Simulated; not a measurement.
# Dielectric response of CaO (110) films, part 6 of 7

Wanted: ε of rocksalt CaO (110) by finite fields on slabs, and the band edges against the vacuum where run.

Plane-wave DFT, PBEsol, built-in PAW.

So far, gap on the k-mesh (eV): step 2 (relaxation, 10 atoms, units 5) 2.15; step 31 (atoms held, 24 atoms, units 12, field -0.05 V/Å) 2.14; step 33 (field on, atoms free, 24 atoms, units 12, field 0.05 V/Å) 2.32; step 34 (relaxing in the field, 24 atoms, units 12, field -0.05 V/Å) 2.32; step 36 (relaxation, 32 atoms, units 16) 2.43.

## (37) The series together

Times are for 4 threads of Arm Neoverse V1, shared host. The series side by side:

```
no.  units  gap by band count (eV)  ionisation energy, upper face (eV)  electron affinity, upper face (eV)     time  memory (GiB)
  1      5                   2.154                               3.579                               1.425     58 s          0.89
  2      6                   2.398                               3.715                               1.317     75 s           1.0
  3      8                   2.410                               3.714                               1.304  2.4 min           1.3
  4      9                   2.403                               3.711                               1.308  2.6 min           1.4
  5     12                   2.423                               3.720                               1.297  4.8 min           2.0
  6     16                   2.425                               3.721                               1.296  8.9 min           2.9
```

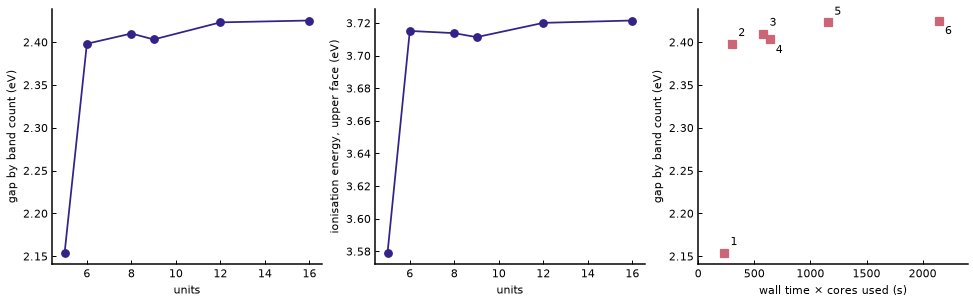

The series as plots; the last panel sets the first result against cost, with the runs numbered as in the table.

The valence density, planar mean (5) oscillates, so the rows of the table below give means over windows of 2 Å about each position, cut where the curve ends. Its maxima inside the range that stand out by 2 % of the span (Å: e/Å³): 9.2: 0.936, 10.6: 0.945, 12.4: 0.941, 14.2: 0.945, 15.6: 0.936. Its minima: 9.9: 0.358, 11.6: 0.226, 13.2: 0.226, 14.9: 0.358.

The runs together. Valence density, planar mean against z; means over each step:

```
z (Å)  5 (e/Å³)  6 (e/Å³)  8 (e/Å³)  9 (e/Å³)  12 (e/Å³)  16 (e/Å³)
    4    5.4e-6    4.7e-6    4.6e-6    4.5e-6     4.2e-6     3.8e-6
    6    5.0e-4    4.6e-4    4.4e-4    4.3e-4     3.9e-4     3.6e-4
    8     0.171     0.164     0.155     0.151      0.137      0.120
   10     0.704     0.714     0.713     0.711      0.714      0.712
   12     0.554     0.544     0.551     0.551      0.555      0.561
   14     0.548     0.539     0.547     0.549      0.549      0.557
   16     0.464     0.591     0.560     0.542      0.546      0.538
   18   0.00362     0.381     0.562     0.616      0.590      0.583
   20    3.2e-5   0.00153     0.714     0.589      0.637      0.634
   22         0    1.5e-5     0.120     0.649      0.600      0.612
   24         0         0    4.2e-4    0.0504      0.598      0.586
```

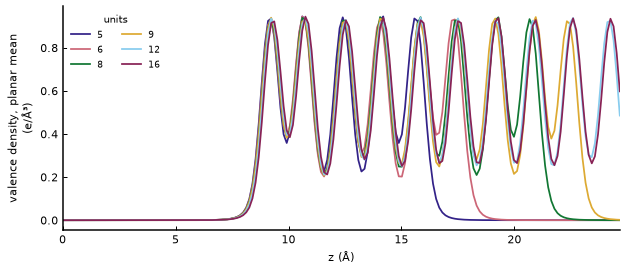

Valence density, planar mean, plotted against z.

## (38) The relaxed film, single point, 32 atoms, units 16

The next thickness, treated alike, so that differences show the interior and the faces cancel.

input.yaml reads:

```yaml
crystal:
  lattice:
    - [3.40118362, 0.0, 0.0]
    - [0.0, 4.81, 0.0]
    - [0.0, 0.0, 43.5088771313]
  atoms:
    - { symbol: Ca, position: [0.5, 0.5, 0.213458002] }
    - { symbol: O, position: [0.5, 0.0, 0.214265373] }
    - { symbol: Ca, position: [0.0, 0.0, 0.2478412519] }
    - { symbol: O, position: [0.0, 0.5, 0.2473363219] }
    - { symbol: Ca, position: [0.5, 0.5, 0.2885619894] }
    - { symbol: O, position: [0.5, 0.0, 0.2889969589] }
    - { symbol: Ca, position: [0.0, 0.0, 0.3263044293] }
    - { symbol: O, position: [0.0, 0.5, 0.3260131446] }
    - { symbol: Ca, position: [0.5, 0.5, 0.365191506] }
    - { symbol: O, position: [0.5, 0.0, 0.3653774384] }
    - { symbol: Ca, position: [0.0, 0.0, 0.4036060013] }
    - { symbol: O, position: [0.0, 0.5, 0.4034880991] }
    - { symbol: Ca, position: [0.5, 0.5, 0.4421963924] }
    - { symbol: O, position: [0.5, 0.0, 0.4422737356] }
    - { symbol: Ca, position: [0.0, 0.0, 0.4807247574] }
    - { symbol: O, position: [0.0, 0.5, 0.4806655451] }
    - { symbol: Ca, position: [0.5, 0.5, 0.5192752433] }
    - { symbol: O, position: [0.5, 0.0, 0.5193344547] }
    - { symbol: Ca, position: [0.0, 0.0, 0.5578036083] }
    - { symbol: O, position: [0.0, 0.5, 0.5577262643] }
    - { symbol: Ca, position: [0.5, 0.5, 0.5963939991] }
    - { symbol: O, position: [0.5, 0.0, 0.5965119008] }
    - { symbol: Ca, position: [0.0, 0.0, 0.6348084943] }
    - { symbol: O, position: [0.0, 0.5, 0.6346225606] }
    - { symbol: Ca, position: [0.5, 0.5, 0.6736955708] }
    - { symbol: O, position: [0.5, 0.0, 0.6739868535] }
    - { symbol: Ca, position: [0.0, 0.0, 0.7114380107] }
    - { symbol: O, position: [0.0, 0.5, 0.7110030403] }
    - { symbol: Ca, position: [0.5, 0.5, 0.7521587486] }
    - { symbol: O, position: [0.5, 0.0, 0.7526636783] }
    - { symbol: Ca, position: [0.0, 0.0, 0.7865419987] }
    - { symbol: O, position: [0.0, 0.5, 0.7857346275] }
kpoints:
  mp_grid: { grid: [8, 6, 1] }
hamiltonian:
  xc: pbesol
scf:
  occupations: { method: fixed }
  convergence: { dr2_threshold: 1.0e-09 }
efield:
  axis: 3
  dipole_correction: true
  ramp_position: 0.97
  ramp_width: 0.06
output:
  eigenvalues: true
  dos: { projected: true, e_range: [-7, 7] }
  write_potential: true
  write_density: true
  volumetric_format: npy
checkpoint:
  write: end16.run
  compress: false
  write_wavefunctions: false
```

Command:

```console
$ dft run input.yaml --threads 4 --pin off --max-ram 16384MiB --backend cpu --events-out ev --progress --plain --runs-dir out
```

Numbers of over 12 decimals in the logs are rounded to 6 here.

Log:

```text
[...]
Crystal: 32 atoms, lattice volume = 711.792 Å³
Basis set: ecut = 420 eV, 13863 PW (Γ)
Bands: 160, of which v1, the nominal top of the filled ones, is band 128 counted from 1 (127 counted from 0)
Symmetry: 4 space group operations
k-points: 20 of 48
[...]
k-point 0: bands = [... 124 lower, 3.2549, 3.2549, 3.6321, 3.6324, 6.0570, 6.0590, 6.7601, 7.0178, ... 28 higher]
  k-point 1: bands = [... 124 lower, 3.1665, 3.1797, 3.5953, 3.5955, 6.2104, 6.2122, 6.8802, 7.1229, ... 28 higher]
  k-point 2: bands = [... 124 lower, 3.1251, 3.1301, 3.5254, 3.5254, 6.5611, 6.5621, 7.2214, 7.4001, ... 28 higher]
  k-point 19: bands = [... 124 lower, 2.7944, 2.7944, 3.2254, 3.2254, 7.8292, 7.8292, 9.1909, 9.1909, ... 28 higher]
[key lines of the parts left out:]
SCF converged after 11 iterations
Free energy (F): -37726.390624 eV
Fermi energy:    3.632351 eV
Dipole field:    D = -0.000001 V/Å  (p = -0.000003 e·Å, saw-weighted, corrected)
Work function:   Φ+ = 3.7217 eV   Φ− = 3.7217 eV
```

Elapsed: 2.4 min, on 4 threads of Arm Neoverse V1, shared host; peak memory 3.7 GiB.

Running mean over 1.701 Å of the planar mean; the ramp of the sawtooth is left out. The electron's electrostatic potential energy less the highest filled level by z:

```
z (Å)  electron's electrostatic potential energy less the highest filled level (eV)
    5                                                                          3.72
   10                                                                         -5.63
   15                                                                         -4.29
   20                                                                         -4.44
   25                                                                         -4.39
   30                                                                         -4.68
   35                                                                        -0.733
```

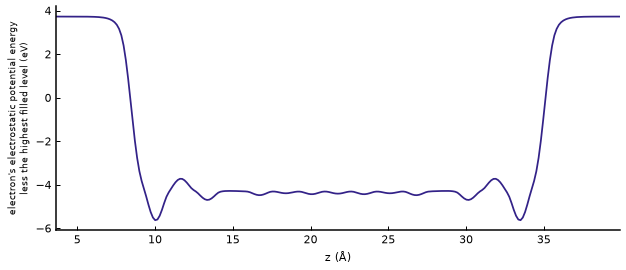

Electron's electrostatic potential energy less the highest filled level, plotted against z.

The gap is 2.42 eV, with the valence edge 3.72 eV and the conduction edge 1.30 eV under the upper vacuum level.

## (39) Single point, 32 atoms, units 16, field 0.05 V/Å

input.yaml, as its differences from that of step 38:

```diff
@@ -44,3 +44,3 @@
   occupations: { method: fixed }
-  convergence: { dr2_threshold: 1.0e-09 }
+  convergence: { dr2_threshold: 1.0e-10 }
 efield:
@@ -50,5 +50,4 @@
   ramp_width: 0.06
+  amplitude: 0.05
 output:
-  eigenvalues: true
-  dos: { projected: true, e_range: [-7, 7] }
   write_potential: true
@@ -56,5 +55 @@
   volumetric_format: npy
-checkpoint:
-  write: end16.run
-  compress: false
-  write_wavefunctions: false
```

Log:

```text
[...]
Crystal: 32 atoms, lattice volume = 711.792 Å³
Basis set: ecut = 420 eV, 13863 PW (Γ)
Bands: 160, of which v1, the nominal top of the filled ones, is band 128 counted from 1 (127 counted from 0)
Symmetry: 4 space group operations
k-points: 20 of 48
[...]
k-point 0: bands = [... 124 lower, 3.3208, 3.4092, 3.4774, 3.7873, 5.8425, 6.2699, 6.7406, 7.0173, ... 28 higher]
  k-point 1: bands = [... 124 lower, 3.0803, 3.3101, 3.4404, 3.7506, 5.9954, 6.4238, 6.8588, 7.1242, ... 28 higher]
  k-point 2: bands = [... 124 lower, 2.9946, 3.2675, 3.3701, 3.6808, 6.3504, 6.7703, 7.1875, 7.4093, ... 28 higher]
  k-point 19: bands = [... 124 lower, 2.6375, 2.9512, 3.0628, 3.3876, 7.6522, 8.0058, 9.0444, 9.0973, ... 28 higher]
[key lines of the parts left out:]
SCF converged after 15 iterations
Free energy (F): -37726.392989 eV
Fermi energy:    3.787264 eV
Dipole field:    D = 0.024056 V/Å  (p = 0.094627 e·Å, saw-weighted, corrected)
```

Wall time 2.8 min (4 threads); peak memory 3.6 GiB; 11 min of CPU time.

The dipole is 0.0946 e·Å, and the gap on the mesh 2.055 eV.

## (40) Single point, 32 atoms, units 16, field -0.05 V/Å

input.yaml, as its differences from that of step 39:

```diff
@@ -50,3 +50,3 @@
   ramp_width: 0.06
-  amplitude: 0.05
+  amplitude: -0.05
 output:
```

Log:

```text
[...]
Crystal: 32 atoms, lattice volume = 711.792 Å³
Basis set: ecut = 420 eV, 13863 PW (Γ)
Bands: 160, of which v1, the nominal top of the filled ones, is band 128 counted from 1 (127 counted from 0)
Symmetry: 4 space group operations
k-points: 20 of 48
[...]
k-point 0: bands = [... 124 lower, 3.3208, 3.4092, 3.4774, 3.7873, 5.8425, 6.2699, 6.7406, 7.0173, ... 28 higher]
  k-point 1: bands = [... 124 lower, 3.0803, 3.3101, 3.4404, 3.7506, 5.9954, 6.4238, 6.8588, 7.1242, ... 28 higher]
  k-point 2: bands = [... 124 lower, 2.9946, 3.2675, 3.3701, 3.6808, 6.3504, 6.7703, 7.1875, 7.4093, ... 28 higher]
  k-point 19: bands = [... 124 lower, 2.6375, 2.9512, 3.0628, 3.3876, 7.6522, 8.0058, 9.0444, 9.0973, ... 28 higher]
[key lines of the parts left out:]
SCF converged after 15 iterations
Free energy (F): -37726.392989 eV
Fermi energy:    3.787265 eV
Dipole field:    D = -0.024056 V/Å  (p = -0.094626 e·Å, saw-weighted, corrected)
```

Run time: 2.8 min. Hardware: 4 threads; peak memory 3.6 GiB.

The dipole is -0.0946 e·Å, and the gap on the mesh 2.055 eV.

## (41) Response with the atoms held, 32 atoms, units 16

This step: plane-wave DFT, PBEsol, built-in PAW; response to a field along the normal, atoms held.

Local field over the applied field, running mean. From the potentials at -0.05 and 0.05 V/Å; running mean over 1.701 Å, taken twice. The local field over applied field by z:

```
z (Å)  local field over applied field
  5.0                           0.994
  7.5                           0.737
 10.0                           0.184
 12.5                           0.266
 15.0                           0.265
 17.5                           0.259
 20.0                           0.260
 22.5                           0.260
 25.0                           0.262
 27.5                           0.261
 30.0                           0.247
 32.5                           0.250
 35.0                           0.416
 37.5                           0.965
```

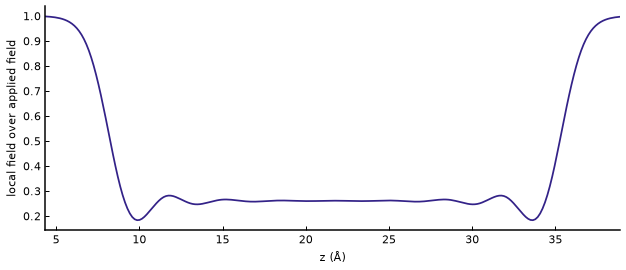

Local field over applied field, plotted against z.

The induced dipole is that of a conductor 20.93 Å thick.

## (42) Electronic ε from the series

This step: plane-wave DFT, PBEsol, built-in PAW; permittivity from the thickness series, atoms held.

Each added layer adds t(1 − 1/ε) to the dipole term, so the slope against thickness gives ε without a choice of where the film ends.

Numbers from this step:

```
slope                : 0.7382
intercept of the fit : 2.517 Å
ε of the interior    : 3.820
```

Equivalent conductor thickness against distance between the outer atoms:

```
distance between the outer atoms (Å)  equivalent conductor thickness (Å)
                                6.49                                7.36
                                8.17                                8.51
                               11.52                                11.0
                               13.20                                12.3
                               18.23                                16.0
                               24.93                                20.9
```

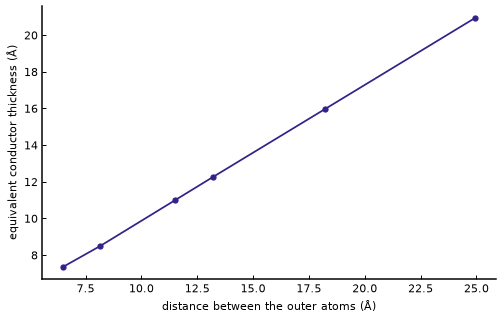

Equivalent conductor thickness against distance between the outer atoms.

By hand, from the thinnest and the thickest film: slope = (20.933 − 7.355) / (24.934 − 6.487) = 0.736, so ε = 1/(1 − 0.736) = 3.79.

## (43) Static ε from the series

This step: plane-wave DFT, PBEsol, built-in PAW; permittivity from the thickness series, atoms relaxed.

The same fit for the relaxed films. The nearer its slope lies to 1, the more ε hangs on small errors.

Numbers from this step:

- slope: 0.9208
- intercept of the fit: 3.149 Å
- ε of the interior: 12.63

The equivalent conductor thickness by distance between the outer atoms:

```
distance between the outer atoms (Å)  equivalent conductor thickness (Å)
                                6.49                                9.18
                               11.52                                13.7
                               18.23                                20.0
```

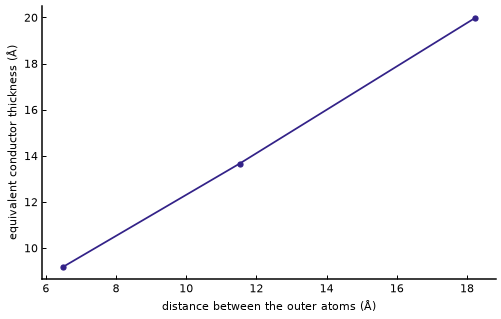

Equivalent conductor thickness, plotted against distance between the outer atoms.

By hand, from the thinnest and the thickest film: slope = (19.975 − 9.178) / (18.227 − 6.487) = 0.920, so ε = 1/(1 − 0.920) = 12.4. One nm of such a film has the capacitance of 3.9/12.4 = 0.31 nm of SiO₂ (its equivalent oxide thickness).

(Continued in part 7 of 7.)

[Logs are printed without paths, hosts, clocks, repeated set-up lines and the standing remarks that a program may print on its own settings, such as how far it seeks lower states.]

[Hosts, paths, dates, database ids (printed as entryN), source tags and the programs' standing remarks are cut or masked in the printed files.]

[Maps of the electrostatic potential energy from the program leave out the sawtooth potential of an applied field or a dipole correction, so their vacuum need not be flat; planar profiles and work functions include it.]
